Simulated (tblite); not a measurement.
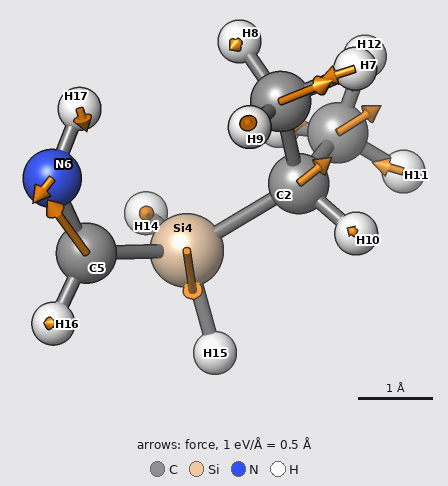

Starting geometry of C$_{4}$H$_{11}$NSi with the computed forces as orange arrows. A ball-and-stick model, seen from a free direction.

The calculation used tblite 0.8.0, GFN2-xTB geometry optimisation, gas phase. 

**Is this structure relaxed? If not, where do the atoms go?**

It isn't relaxed: the largest force vector, on the Si atom, is 2.52 eV/Å. The final displacements have little in common with the starting forces (cosine between the two patterns 0.15). The energy falls by 16.1 kcal/mol in 126 geometry steps. The atom that moves furthest after the best rigid fit is an H atom (1.53 Å). Largest moves by element: H 1.53 Å, N 0.81 Å, C 0.42 Å, Si 0.38 Å. Near-neighbour distances that change, for instance: C–Si 1.817 → 1.906 Å, C–Si 1.845 → 1.911 Å, C–H 1.135 → 1.090 Å, H–Si 1.499 → 1.469 Å. Among the angles between lasting bonds that change: C–Si–C 116.0° → 107.5°, C–N–H 121.5° → 114.8°, H–Si–H 104.5° → 110.7°. Among other motions, groups turn about C–Si by about 70°, C–C by about 40°, C–Si by about 40°.

The GFN2-xTB geometry optimisation behind this (17 atoms in its input) took 1.3 s of wall time on one thread of Arm Neoverse N1, with a peak memory of 0.18 GiB. The host was shared with other jobs.
